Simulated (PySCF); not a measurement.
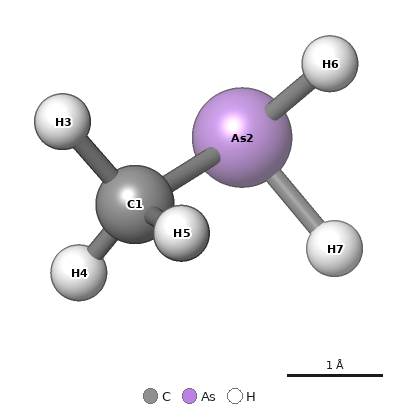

Starting structure of CH$_{5}$As. The picture is a ball-and-stick view, seen at a tilt.

The start comes from GFN2-xTB. Its atoms were then displaced at random by about 0.03 Å.

Level of theory: PySCF, PBE0-D3(BJ)/def2-SVP geometry optimisation, gas phase.

```xyz
7

C    -0.7045   -0.1899   -0.0551
As    1.0917    0.0284   -0.6746
H    -1.4413    0.6008   -0.6323
H    -1.0409   -1.1040   -0.3090
H    -0.8772    0.0434    0.9688
H     1.3777    1.3052    0.1113
H     1.6930   -0.7760    0.4682
```

What does the optimiser find from here?

Answer. H4 moves most after the best rigid fit: 0.080 Å. By element the largest moves are H 0.080 Å, C 0.074 Å, As 0.033 Å. Among the contacts that change: C1–H3 1.225 → 1.099 Å, C1–H4 1.007 → 1.099 Å, C1–As2 1.913 → 1.973 Å, C1–H5 1.064 → 1.097 Å. Among the angles between lasting bonds that change: H3–C1–H5 102.4° → 109.3°, H4–C1–H5 112.8° → 109.2°, As2–C1–H5 116.0° → 112.9°. The energy falls by 0.466 eV in 4 geometry steps.

The structure at the end:

```xyz
7

C    -0.7574   -0.1411   -0.0714
As    1.1152    0.0480   -0.6626
H    -1.3753    0.5744   -0.6323
H    -1.1011   -1.1560   -0.3174
H    -0.8854    0.0333    1.0044
H     1.3863    1.3444    0.0970
H     1.7162   -0.7952    0.4595
```

The end point in the same view:

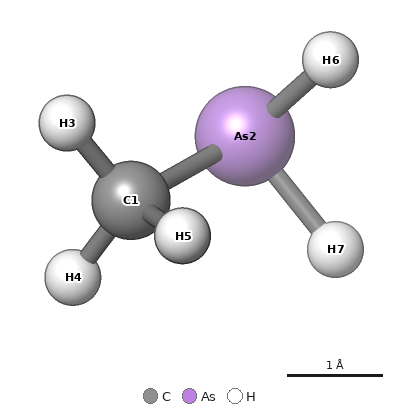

The PBE0-D3(BJ)/def2-SVP geometry optimisation behind this (7 atoms in its input) took 4.1 s of wall time on one thread of AMD EPYC 9B45, with a peak memory of 0.3 GiB. The host was shared, so the time is rough.
